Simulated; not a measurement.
C2H6Al: several calculations on one system

## 1. Relaxation

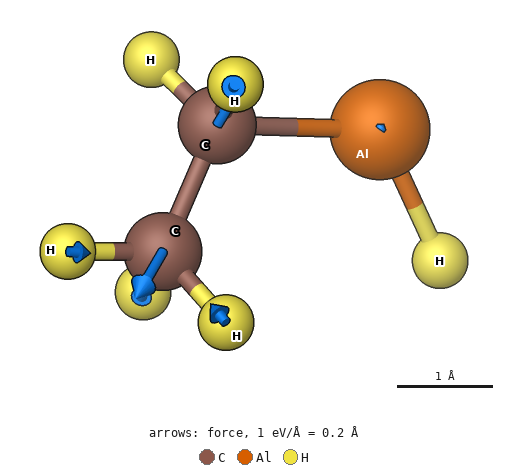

Starting geometry of C$_{2}$H$_{6}$Al (multiplicity 2) with the computed forces as blue arrows. The picture is a ball-and-stick view, seen at a tilt.

The run was meant to prepare an end point of a later path (torsion) calculation, from a guessed geometry; whether the relaxed structure still is that end point isn't judged here.

Theory: UKS BHLYP-D4/def2-SVP. (collinear spin; force threshold 0.015 eV/Å; at most 40 steps)

Is this structure relaxed? If not, where do the atoms go?

It isn't relaxed: the largest force vector, on a C atom, is 4.02 eV/Å. The final displacements follow the starting forces only in part (cosine between the two patterns 0.48). Over 4 geometry steps the energy falls by 0.284 eV. The largest force component goes from 3.7 to 0.014 eV/Å. The atom that moves furthest after the best rigid fit is an H atom (0.097 Å). By element the largest moves are H 0.097 Å, Al 0.076 Å, C 0.073 Å. Among the contacts that change: C–C 1.454 → 1.528 Å, C–H 1.157 → 1.099 Å, C–H 1.061 → 1.095 Å, Al–H 1.610 → 1.599 Å. Bond angles that change, for instance: C–C–Al 110.7° → 115.5°, C–Al–H 122.0° → 118.4°, H–C–H 107.4° → 104.3°. The run took 9.2 s on 2 threads of Intel(R) Xeon(R) Platinum 8488C (Sapphire Rapids) (shared host), peak memory 0.19 GiB.

## 2. Relaxation

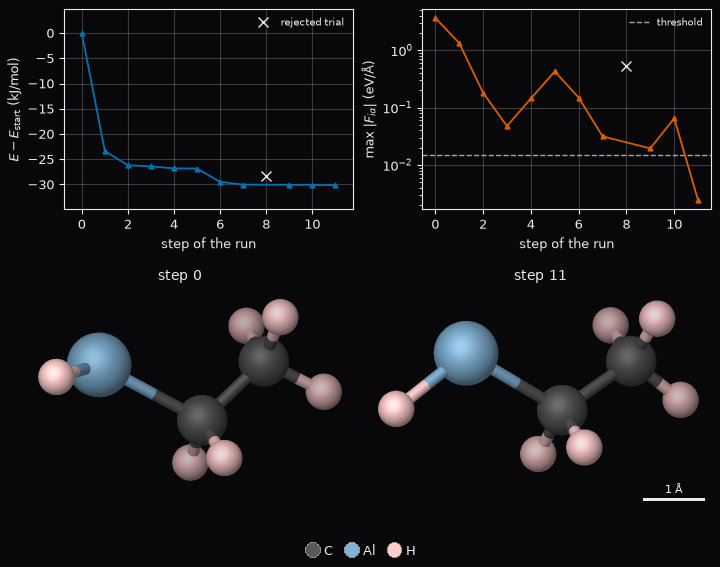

First and last geometry of a relaxation of C₂H₆Al (multiplicity 2), with the history of the run. The picture is a ball-and-stick view, seen at a tilt.

The run was meant to prepare an end point of a later path (torsion) calculation, from a guessed geometry; whether the relaxed structure still is that end point isn't judged here.

Level of theory: UKS BHLYP-D4/def2-SVP.

Input file:
```yaml
crystal:
  periodic: [false, false, false]
  atoms:
    - { symbol: C, position_ang: [-0.4563, 0.5622, -0.5314] }
    - { symbol: C, position_ang: [0.6406, -0.3633, -0.2966] }
    - { symbol: Al, position_ang: [0.5323, -1.1301, 1.5357] }
    - { symbol: H, position_ang: [-1.405, 0.0946, -0.4418] }
    - { symbol: H, position_ang: [-0.4284, 1.0079, -1.5908] }
    - { symbol: H, position_ang: [-0.4601, 1.4674, 0.1758] }
    - { symbol: H, position_ang: [0.6227, -1.1896, -1.0262] }
    - { symbol: H, position_ang: [1.6501, 0.1882, -0.4236] }
    - { symbol: H, position_ang: [1.7378, -0.98711, 2.59339] }
magnetization:
  spin_polarized: true
  initial_magnetization: 1
basis:
  gaussian: { orbitals: def2-SVP }
hamiltonian:
  xc: { name: BHLYP }
  dispersion: d4
relax:
  f_tol: 0.015
  max_steps: 40
```

Command:
```bash
dft run input.yaml --threads 2 --pin off --max-ram 3072MiB --backend cpu --events-out ev --progress --plain --runs-dir out
```

Question: What do the curves and the structures tell?

Answer: It converged. After 10 accepted moves (11 points after the start) the energy has fallen by 30.1 kJ/mol. Largest force component: 3.7 eV/Å at the start, 0.0024 eV/Å at the end. The line search rejected the trial step at point 8 of the run, counted from 0. The largest move after the best rigid fit is that of H9, 0.75 Å. By element the largest moves are H 0.75 Å, Al 0.46 Å, C 0.23 Å. Some distances before and after: C1–C2 1.454 → 1.524 Å, C2–H8 1.157 → 1.101 Å, C1–H5 1.150 → 1.095 Å, C1–H6 1.149 → 1.094 Å. Among the angles between lasting bonds that change: C1–C2–Al3 110.7° → 119.6°, C2–Al3–H9 122.0° → 116.5°, Al3–C2–H7 108.6° → 105.1°. Among other motions, groups turn about C2–Al3 by about 55°. The run took 20 s on 2 threads of Intel(R) Xeon(R) Platinum 8488C (Sapphire Rapids) (shared host), peak memory 0.2 GiB.

## 3. Path

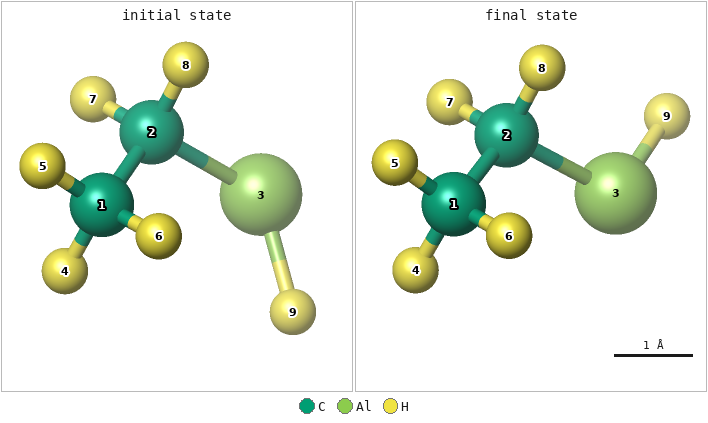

The two relaxed end points of a path for C2H6Al (multiplicity 2). A ball-and-stick model, seen from a free direction.

Theory: UKS BHLYP-D4/def2-SVP.

Run with 7 movable images; climbing image; force threshold 0.05 eV/Å; iteration limit 60.

Start:
```xyz
9

C    -0.4910    0.6154   -0.5683
C     0.6388   -0.3653   -0.2575
Al    0.5963   -1.1676    1.5528
H    -1.4740    0.1400   -0.4931
H    -0.4097    1.0290   -1.5798
H    -0.4967    1.4612    0.1264
H     0.6533   -1.1854   -0.9885
H     1.6170    0.1217   -0.3765
H    -0.5453   -0.6953    2.5674
```

End:
```xyz
9

C    -0.5124    0.7383   -0.8124
C     0.3523   -0.2415   -0.0283
Al   -0.1423   -0.7101    1.8258
H    -1.5403    0.3766   -0.9152
H    -0.1287    0.9114   -1.8235
H    -0.5687    1.7128   -0.3175
H     0.4268   -1.2038   -0.5572
H     1.3900    0.1198    0.0342
H     0.8118   -1.7499    2.5770
```

Predict the minimum-energy path and its barrier.

Answer. The energy climbs by 0.027 eV to image 5 and then falls by 0.046 eV, so the end point sits at −0.018 eV. The motion is a rotation about the C2–Al3 bond by about 175°. No bond forms or breaks between the ends. The band converged in 8 iterations. The largest component of the band force went from 14 to 0.013 eV/Å. The climbing image converged on the top of the path. Its vibrational analysis gives one imaginary mode (124i cm⁻¹), as a transition state must have. So low a barrier is close to what the force threshold can resolve.

Energies of the converged images:

| image | path (Å) | E (eV) |
| --- | --- | --- |
| 0 | 0.00 | 0.000 |
| 1 | 0.37 | -0.001 |
| 2 | 0.75 | 0.000 |
| 3 | 1.12 | 0.009 |
| 4 | 1.50 | 0.021 |
| 5 | 1.87 | 0.027 |
| 6 | 2.32 | 0.018 |
| 7 | 2.77 | -0.005 |
| 8 | 3.21 | -0.018 |

The geometry at the top of the path:

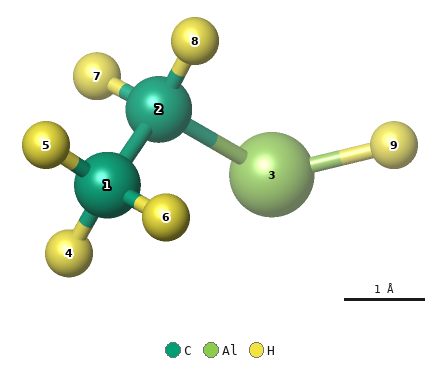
